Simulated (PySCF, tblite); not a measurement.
# C5H9BO3: geometry, infrared bands and NMR shifts

Wanted: the infrared bands and NMR shifts of C5H9BO3 (`CC(=O)[C@@H]1CCOBO1`), by calculation.

The runs use tblite 0.8.0 and PySCF 2.14.0, with density-fitted response routines of our own; the level of theory stands in each step. All values are computed, except where a source is named. Atoms are numbered from 0 throughout.

## 1. Starting geometry

18 atoms, charge 0, multiplicity 1; geometry from: force field or distance geometry start.

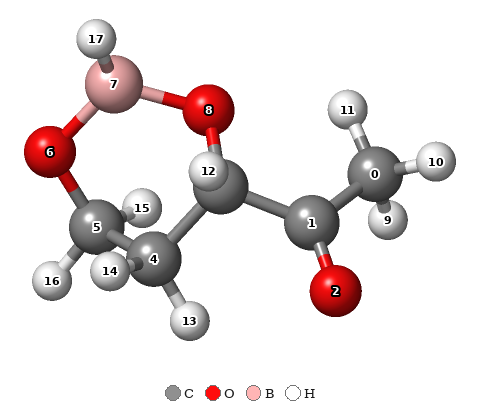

The starting geometry (carbon grey, oxygen red, boron pink, hydrogen white), atoms numbered; sticks join atoms by distance.

## 2. Relaxing the molecule with GFN2-xTB

What the job is given:

```
{"job": {"kind": "relax", "xc": "GFN2-xTB", "basis": "xTB"}, "charge": 0, "multiplicity": 1}
C      2.371800    -0.410000    -0.782100
C      1.541000     0.431600     0.134100
O      2.036100     0.901100     1.162500
C      0.125000     0.658600    -0.230900
C     -0.764600     0.215300     0.928900
C     -1.715300    -0.872800     0.443700
O     -2.524900    -0.320400    -0.552100
B     -1.667500     0.220700    -1.624300
O     -0.216800     0.016500    -1.415900
H      2.604700    -1.335400    -0.203700
H      3.278900     0.158800    -1.021100
H      1.837300    -0.639500    -1.725000
H     -0.042000     1.731400    -0.337000
H     -0.130800    -0.111000     1.766200
H     -1.363200     1.102400     1.270400
H     -1.101000    -1.679200     0.006600
H     -2.303900    -1.285000     1.289800
H     -1.973600     1.223100    -2.180700
```

Launch:

```bash
> OMP_NUM_THREADS=1 python probes_run.py task.json out
```

This one command runs all jobs of the session in turn.

The program printed:

```text
step      E/eV     max force
  0    -782.46122    3.416
  1    -782.84049    2.638
  2    -782.96012    1.921
  3    -783.05265    0.859
  4    -783.11049    0.816
  5    -783.17959    0.875
  6    -783.24278    0.710
  7    -783.28190    0.849
  8    -783.32681    0.872
  9    -783.38634    0.658
 10    -783.43803    0.640
 11    -783.48483    0.595
 12    -783.53150    0.626
 13    -783.58169    0.602
 14    -783.63054    0.469
 15    -783.66667    0.438
 16    -783.69314    0.391
 17    -783.71487    0.358
 18    -783.72899    0.415
 19    -783.74235    0.250
 20    -783.75359    0.212
 21    -783.76888    0.264
 22    -783.77735    0.263
 23    -783.78740    0.218
 24    -783.79601    0.282
 25    -783.80810    0.311
 26    -783.82118    0.316
 27    -783.83360    0.278
 28    -783.84381    0.291
 29    -783.85392    0.302
 30    -783.86504    0.304
 31    -783.87856    0.295
 32    -783.89216    0.272
 33    -783.90150    0.249
 34    -783.91076    0.216
 35    -783.92087    0.236
 36    -783.92904    0.235
 37    -783.93597    0.276
 38    -783.94213    0.256
 39    -783.94958    0.170
 40    -783.95566    0.207
 41    -783.96164    0.188
 42    -783.96701    0.197
 43    -783.97351    0.264
 44    -783.98100    0.259
 45    -783.99100    0.297
 46    -784.00081    0.282
 47    -784.00842    0.216
 48    -784.01314    0.183
 49    -784.01759    0.155
 50    -784.02091    0.179
 51    -784.02444    0.202
 52    -784.02773    0.155
 53    -784.03068    0.120
 54    -784.03298    0.159
 55    -784.03536    0.176
 56    -784.03810    0.175
 57    -784.04128    0.137
 58    -784.04470    0.152
 59    -784.04810    0.145
 60    -784.05139    0.184
 61    -784.05468    0.181
 62    -784.05798    0.184
 63    -784.06065    0.151
 64    -784.06281    0.093
 65    -784.06409    0.079
 66    -784.06491    0.066
 67    -784.06549    0.056
 68    -784.06603    0.061
 69    -784.06645    0.046
 70    -784.06676    0.038
 71    -784.06702    0.037
 72    -784.06729    0.036
 73    -784.06757    0.040
 74    -784.06782    0.037
 75    -784.06801    0.031
 76    -784.06815    0.028
 77    -784.06830    0.034
 78    -784.06851    0.048
 79    -784.06880    0.056
 80    -784.06913    0.050
 81    -784.06945    0.040
 82    -784.06975    0.042
 83    -784.07008    0.043
 84    -784.07049    0.055
 85    -784.07095    0.061
 86    -784.07149    0.053
 87    -784.07223    0.069
 88    -784.07339    0.094
 89    -784.07514    0.119
 90    -784.07756    0.127
 91    -784.08053    0.120
 92    -784.08375    0.146
 93    -784.08178    0.404
 94    -784.08807    0.173
 95    -784.09076    0.175
 96    -784.09278    0.254
 97    -784.09531    0.190
 98    -784.09916    0.229
 99    -784.10137    0.294
100    -784.10487    0.115
101    -784.10625    0.091
102    -784.10751    0.098
103    -784.10832    0.073
104    -784.10955    0.054
105    -784.11032    0.062
106    -784.11100    0.053
107    -784.11153    0.057
108    -784.11202    0.044
109    -784.11245    0.050
110    -784.11283    0.036
111    -784.11306    0.046
112    -784.11321    0.029
113    -784.11330    0.026
114    -784.11339    0.021
115    -784.11344    0.016
116    -784.11349    0.018
117    -784.11353    0.015
118    -784.11357    0.012
119    -784.11359    0.012
120    -784.11362    0.014
121    -784.11365    0.013
122    -784.11368    0.016
123    -784.11372    0.014
124    -784.11375    0.012
125    -784.11377    0.014
126    -784.11378    0.012
127    -784.11380    0.012
128    -784.11381    0.009
```

Along the way: (not every step is listed)

```csv
step,energy from step 0 (eV),largest force (eV/Å)
0,0.0000,3.4160
1,-0.3793,2.6379
2,-0.4989,1.9214
3,-0.5914,0.8587
4,-0.6493,0.8159
5,-0.7184,0.8747
6,-0.7816,0.7105
7,-0.8207,0.8494
8,-0.8656,0.8719
19,-1.2811,0.2505
30,-1.4038,0.3044
41,-1.5004,0.1881
52,-1.5665,0.1553
63,-1.5994,0.1513
74,-1.6066,0.0372
85,-1.6097,0.0615
96,-1.6316,0.2537
107,-1.6503,0.0568
118,-1.6523,0.0117
123,-1.6525,0.0140
124,-1.6525,0.0119
125,-1.6526,0.0141
126,-1.6526,0.0121
127,-1.6526,0.0119
128,-1.6526,0.0091
```

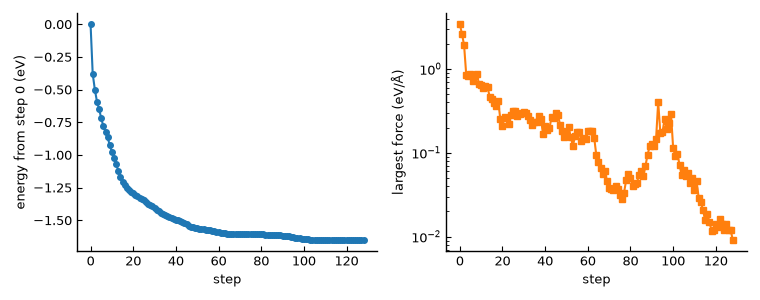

Energy and force, step by step.

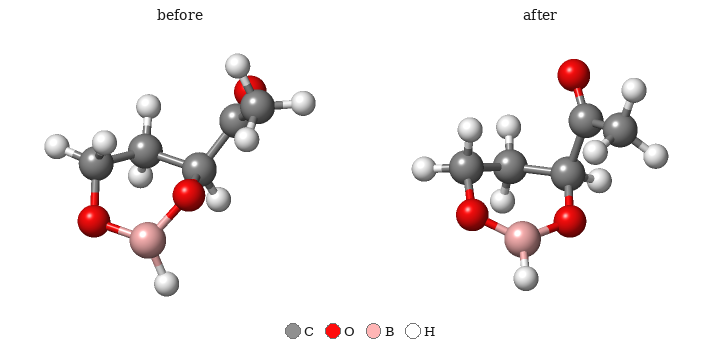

The geometry before (left) and after (right).

Distances of close pairs at the start and the end, largest changes first:

```csv
bond,before (Å),after (Å),change (Å)
O6–B7,1.476,1.346,-0.129
B7–O8,1.480,1.357,-0.123
C1–C3,1.480,1.537,+0.057
C4–H14,1.123,1.092,-0.032
C1–O2,1.234,1.205,-0.030
C0–H9,1.116,1.087,-0.029
C3–O8,1.390,1.412,+0.021
C0–H11,1.108,1.089,-0.019
```

The final coordinates are the input of the step that follows.

## 3. Vibrational analysis with GFN2-xTB

What the job is given:

```
{"job": {"kind": "ir", "xc": "GFN2-xTB", "basis": "xTB"}, "charge": 0, "multiplicity": 1}
C      2.158480    -0.338391    -1.049195
C      1.421610    -0.045571     0.222457
O      1.747912    -0.468777     1.302028
C      0.208079     0.884553     0.070498
C     -0.901852     0.499752     1.055140
C     -1.556683    -0.791692     0.568574
O     -1.955510    -0.698420    -0.785836
B     -1.313791     0.142586    -1.618430
O     -0.264131     0.924009    -1.259115
H      3.044627    -0.932047    -0.842302
H      2.430032     0.597142    -1.533252
H      1.499940    -0.874051    -1.730980
H      0.576796     1.896379     0.304146
H     -0.475812     0.357677     2.047415
H     -1.646527     1.297274     1.083618
H     -0.853814    -1.628460     0.669392
H     -2.454511    -1.017989     1.152839
H     -1.673604     0.202344    -2.727692
```

The program printed:

```text
mode    cm-1     km/mol
  1      28.1      8.34
  2      81.2      1.12
  3     107.7      0.51
  4     168.8      7.70
  5     260.5      2.32
  6     295.8      2.90
  7     379.1      5.20
  8     428.1      5.73
  9     443.4     11.50
 10     496.5     16.64
 11     527.7      5.89
 12     618.6      9.46
 13     719.6     12.48
 14     773.9     73.40
 15     788.6      9.55
 16     873.0      7.48
 17     913.5      2.85
 18     949.2     12.91
 19     966.2     11.41
 20     989.0      1.54
 21     998.1     12.74
 22    1035.0      5.50
 23    1067.1      8.58
 24    1120.5     33.53
 25    1153.3    109.39
 26    1164.0    106.38
 27    1186.8     54.18
 28    1194.5    136.31
 29    1241.0     70.23
 30    1246.4    125.87
 31    1284.0    121.86
 32    1316.0      6.44
 33    1337.8    105.06
 34    1362.8     41.44
 35    1436.8     12.07
 36    1440.0     24.54
 37    1445.4      3.43
 38    1476.9      3.91
 39    1774.6    292.94
 40    2672.1    141.32
 41    2854.2     25.55
 42    2905.3     31.02
 43    2942.6     34.28
 44    2989.7     33.71
 45    3016.1     11.44
 46    3020.7      3.15
 47    3036.8      1.16
 48    3057.5     13.63
```

Which atoms move in the most intense modes:

```csv
cm⁻¹,km/mol,atoms
1153,109.4,"C1 40 %, H9 14 %, H12 12 %, C0 10 %"
1164,106.4,"H14 15 %, B7 14 %, H13 13 %, O8 12 %"
1194,136.3,"O6 17 %, O8 13 %, H12 13 %, B7 11 %"
1246,125.9,"C3 22 %, B7 16 %, H13 16 %, H12 14 %"
1284,121.9,"H12 50 %, C3 13 %, B7 12 %"
1338,105.1,"H15 33 %, H16 25 %, C5 14 %, B7 10 %"
1775,292.9,"C1 62 %, O2 37 %"
2672,141.3,H17 92 %
```

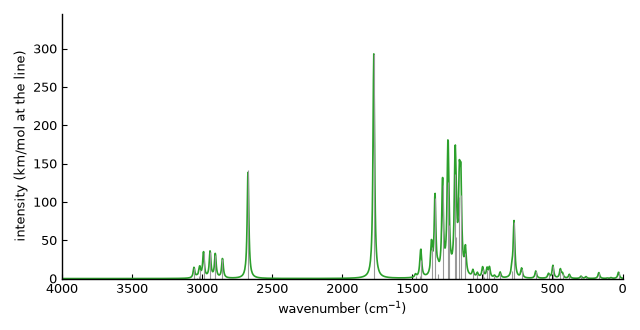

The infrared spectrum from these modes, unscaled. Lines are broadened to a width of 14 cm⁻¹ (Lorentzian).

## 4. NMR shieldings: PBE0/pcSseg-1

Settings changed since step 3:

```diff
@@ -1,2 +1,2 @@
-{"job": {"kind": "ir", "xc": "GFN2-xTB", "basis": "xTB"}, "charge": 0, "multiplicity": 1}
+{"job": {"kind": "nmr", "xc": "PBE0", "basis": "pcSseg-1"}, "charge": 0, "multiplicity": 1}
 C      2.158480    -0.338391    -1.049195
```

With the program's defaults for keys left out, this is: GIAO PBE0/pcSseg-1 NMR shielding, non-relativistic, gas phase.

The program printed:

```text
coarse grid: 15360 points
cycle   1  E = -445.7133337021  dE =  1.492e+00  |g| = 1.052e+00  |ddm| = 3.740e+00
cycle   2  E = -445.2573827910  dE =  4.560e-01  |g| = 1.887e+00  |ddm| = 2.468e+00
cycle   3  E = -445.9045527508  dE = -6.472e-01  |g| = 2.704e-01  |ddm| = 1.894e+00
cycle   4  E = -445.9178097569  dE = -1.326e-02  |g| = 9.522e-02  |ddm| = 2.670e-01
cycle   5  E = -445.9192657893  dE = -1.456e-03  |g| = 2.279e-02  |ddm| = 7.797e-02
cycle   6  E = -445.9193707479  dE = -1.050e-04  |g| = 6.064e-03  |ddm| = 1.972e-02
cycle   7  E = -445.9193779857  dE = -7.238e-06  |g| = 1.351e-03  |ddm| = 5.387e-03
final grid: 149224 points
cycle   8  E = -446.0036836898  dE = -3.050e-05  |g| = 1.614e-02  |ddm| = 2.971e-02
cycle   9  E = -446.0035813936  dE =  1.023e-04  |g| = 2.865e-02  |ddm| = 3.063e-02
cycle  10  E = -446.0037307167  dE = -1.493e-04  |g| = 3.391e-03  |ddm| = 2.171e-02
cycle  11  E = -446.0037328311  dE = -2.114e-06  |g| = 4.031e-04  |ddm| = 2.547e-03
cycle  12  E = -446.0037328576  dE = -2.653e-08  |g| = 1.642e-04  |ddm| = 4.514e-04
cycle  13  E = -446.0037328630  dE = -5.366e-09  |g| = 3.265e-05  |ddm| = 1.481e-04
cycle  14  E = -446.0037328632  dE = -2.016e-10  |g| = 1.440e-05  |ddm| = 3.603e-05
converged SCF energy = -446.0037328632

GIAO shielding tensors (ppm)
atom      isotropic    diamagn.    paramagn.     s11        s22        s33       span
  0 C      156.211     251.863     -95.652    132.913    150.892    184.826     51.913
  1 C      -31.770     251.862    -283.633   -111.628    -75.784     92.100    203.728
  2 O     -326.028     401.584    -727.611   -925.252   -403.512    350.680   1275.932
  3 C      106.663     251.297    -144.634     90.535    107.356    122.098     31.563
  4 C      155.590     252.801     -97.211    147.180    159.254    160.338     13.158
  5 C      124.880     246.916    -122.036    105.043    108.713    160.884     55.840
  6 O      200.439     393.891    -193.452     66.520    188.988    345.808    279.288
  7 B       77.043     198.196    -121.153     60.271     72.910     97.949     37.679
  8 O      195.772     397.268    -201.496     61.930    186.892    338.495    276.566
  9 H       29.638      28.450       1.188     26.177     27.734     35.003      8.825
 10 H       29.053      29.132      -0.078     25.217     28.971     32.971      7.754
 11 H       28.973      30.657      -1.684     24.547     30.900     31.470      6.923
 12 H       27.310      31.532      -4.222     23.614     27.268     31.048      7.434
 13 H       29.063      32.105      -3.042     24.509     27.453     35.228     10.719
 14 H       29.862      31.452      -1.589     26.024     27.837     35.727      9.703
 15 H       27.785      31.395      -3.610     24.357     26.864     32.135      7.777
 16 H       27.644      28.758      -1.114     22.796     26.976     33.159     10.362
 17 H       27.647      30.221      -2.574     24.332     26.934     31.676      7.344
```

It took 64 s on 1 thread of Arm Neoverse N1, shared host; peak memory 0.87 GiB.

Shifts follow as δ = σ(reference) − σ, with reference shieldings (ppm) from runs at the same level and on the same kind of geometry: 1H TMS 31.72, 13C TMS 186.9, 17O H2O 336.1, 11B BF3·OEt2 100.1. The references are single molecules in the gas phase, so shifts against H2O, NH3, PH3, H3PO4 or CFCl3 are not on the usual liquid scales and can be off by tens of ppm. Atoms listed in one row are averaged.

```csv
atoms,environment,σ (ppm),δ (ppm),δ scaled to CDCl3
C1,ketone carbonyl carbon,-31.8,218.7,211.5
C3,"sp3 CH bonded to O, α to a carbonyl",106.7,80.3,76.4
C5,sp3 CH2 bonded to O,124.9,62.0,58.6
C4,sp3 CH2 in a ring,155.6,31.3,28.7
C0,methyl carbon α to a carbonyl,156.2,30.7,28.1
H12,"hydrogen on an sp3 CH bonded to O, α to a carbonyl",27.31,4.41,4.26
H16,hydrogen on an sp3 CH2 bonded to O,27.64,4.07,3.95
H17,"hydrogen on a boron bonded to 2 O, in a 6-membered ring",27.65,4.07,–
H15,hydrogen on an sp3 CH2 bonded to O,27.79,3.93,3.81
H13,hydrogen on an sp3 CH2 in a ring,29.06,2.65,2.61
"H9, H10, H11",hydrogen on a methyl carbon α to a carbonyl,29.22,2.50,2.46
H14,hydrogen on an sp3 CH2 in a ring,29.86,1.85,1.85
O2,ketone oxygen,-326.0,662.1,–
O8,"oxygen bonded to C, B, in a 6-membered ring",195.8,140.3,–
O6,"oxygen bonded to C, B, in a 6-membered ring",200.4,135.6,–
B7,"boron bonded to 2 O, H, in a 6-membered ring",77.0,23.0,–
```

The scaled column applies a straight-line fit of computed shieldings to shifts measured in CDCl3 (root-mean-square error 0.16 ppm for H, 1.9 ppm for C).

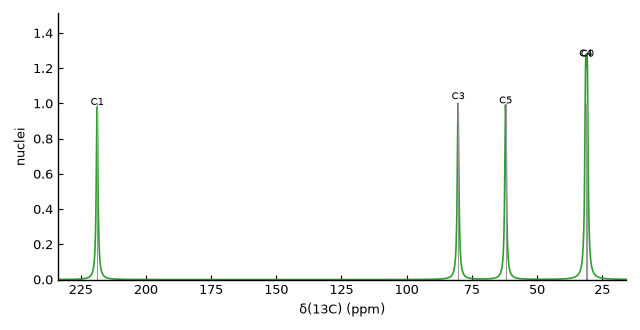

13C lines at the computed shifts, without couplings. Lines are broadened to a width of 0.75 ppm (Lorentzian).

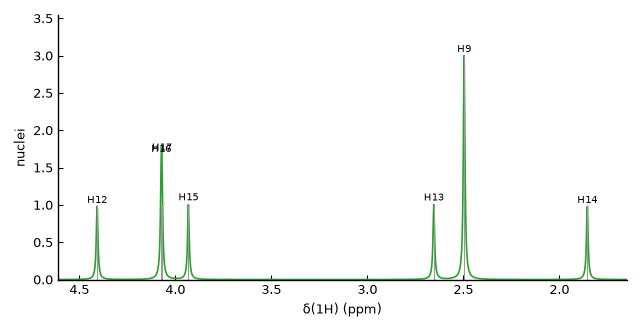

1H lines at the computed shifts, without couplings. Lines are broadened to a width of 0.01 ppm (Lorentzian).

Charges from the same density, by scheme (e):

```csv
atoms,Mulliken,IAO,Hirshfeld,ESP fit
C0,-0.23,-0.47,-0.13,-0.51
C1,0.15,0.38,0.17,0.54
O2,-0.35,-0.41,-0.22,-0.50
C3,0.02,0.03,0.04,0.41
C4,-0.25,-0.30,-0.08,-0.44
C5,0.07,-0.06,0.01,0.40
O6,-0.49,-0.39,-0.18,-0.59
B7,0.50,0.35,0.20,0.72
O8,-0.51,-0.41,-0.17,-0.60
```

Hirshfeld charges:

C0 -0.13; C1 0.17; O2 -0.22; C3 0.04; C4 -0.08; C5 0.01; O6 -0.18; B7 0.20; O8 -0.17; H9 0.05; H10 0.06; H11 0.06; H12 0.06; H13 0.05; H14 0.05; H15 0.04; H16 0.05; H17 -0.06

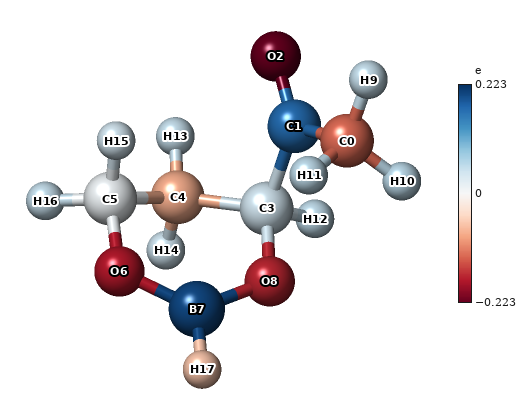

Hirshfeld charges, as colours on the atoms.

Mayer bond orders: C0–C1 1.03, C1–O2 2.01, C1–C3 0.88, C3–C4 1.05, C4–C5 1.04, C5–O6 0.87, O6–B7 1.19, B7–O8 1.13, O8–C3 0.87.

Ring of atoms C3, C4, C5, O6, B7, O8: NICS(0) -1.9, NICS(1) -1.9, NICS(1)zz 0.5 ppm (means of both faces).

## 5. Outcome

| quantity | value |
| --- | --- |
| strongest single infrared mode (GFN2-xTB) | 1775 cm⁻¹, 293 km/mol |
| zero-point energy (GFN2-xTB) | 88.0 kcal/mol |
| 13C shifts against TMS (PBE0/pcSseg-1) | 218.7, 80.3, 62.0, 31.3, 30.7 ppm |
| 1H shifts against TMS (PBE0/pcSseg-1, means over atoms taken as alike) | 4.41, 4.07, 4.07, 3.93, 2.65, 2.50, 1.85 ppm |
| 17O shifts against H2O (PBE0/pcSseg-1) | 662.1, 140.3, 135.6 ppm |
| 11B shifts against BF3·OEt2 (PBE0/pcSseg-1) | 23.0 ppm |

Over 128 steps the energy fell by 1.653 eV; of the close pairs, O6–B7 changed most, 1.476 to 1.346 Å. All 48 modes are real, so the xTB geometry is a minimum. The strongest single mode, at 1775 cm⁻¹, moves mainly C1 and O2. Unscaled tight-binding wavenumbers are off by several per cent, some by more. Its intensities can rank the bands wrongly. C1 (ketone carbonyl carbon) lies farthest downfield among carbon, at 218.7 ppm; low-lying n→π* states of the double bond to the heteroatom give a large paramagnetic term (-284 ppm). H12 (hydrogen on an sp3 CH bonded to O, α to a carbonyl) lies farthest downfield among hydrogen, at 4.41 ppm; its carbon carries O, an electronegative neighbour. At PBE0/pcSseg-1: Shielding is most anisotropic at O2 (span 1276 ppm, paramagnetic term -728 ppm).
